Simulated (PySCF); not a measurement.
Spin–spin coupling calculation, with input and output: C3H7FOSi

C3H7FOSi, computed with PBE0/def2-TZVP indirect spin-spin coupling, non-relativistic, gas phase (PySCF 2.14.0).

The run did not end well. The geometry comes from this level: GFN2-xTB.

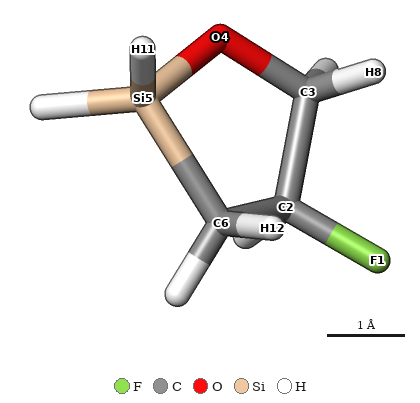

**Figure 1.** The structure (stick view, seen at a tilt; atoms are numbered from 1 in the order of the input).

## Input
```
{"job": {"kind": "j", "xc": "PBE0", "basis": "def2-TZVP", "scf": {"max_cycle": 2}}, "charge": 0, "multiplicity": 1}
F     -1.848503    -1.033053    -0.967036
C     -0.938853    -0.569550    -0.038680
C     -0.981616     0.964110    -0.002975
O      0.213937     1.437318     0.553156
Si     1.485183     0.410889     0.443370
C      0.483243    -0.989594    -0.374427
H     -1.254035    -0.980627     0.927447
H     -1.090189     1.342185    -1.025957
H     -1.815205     1.334605     0.598911
H      1.944969     0.096266     1.790720
H      2.505183     0.969252    -0.435609
H      0.602648    -0.982733    -1.458000
H      0.688851    -1.998581    -0.028647
```

The first line tells a small driver script what to run in PySCF; the rest is the geometry in Å.

Launch command:
```bash
OMP_NUM_THREADS=1 python <driver script> task.json out
```

## The program's output
```
final grid: 105968 points
cycle   1  E = -582.6948157697  dE =  7.782e-01  |g| = 8.103e-01  |ddm| = 2.690e+00
cycle   2  E = -582.5343704553  dE =  1.604e-01  |g| = 1.258e+00  |ddm| = 1.503e+00
SCF not converged, last energy = -582.5343704553
```

## Outcome

| quantity | value |
| --- | --- |
| outcome | not converged |
| total energy | −582.534370 hartree |
| HOMO | −4.84 eV |
| LUMO | 0.34 eV |
| dipole moment | 1.15 D |
| hardware | 1 CPU thread, shared host |
| wall time | 4.8 s |
| peak memory | 0.81 GiB |

## Diagnosis

Some settings of this run were drawn to be unusual or wrong. The run did not converge. At least one of its steps failed, so the values that rest on that step are not results.

Hardware: one thread of Arm Neoverse V2. The machine was shared with other jobs.
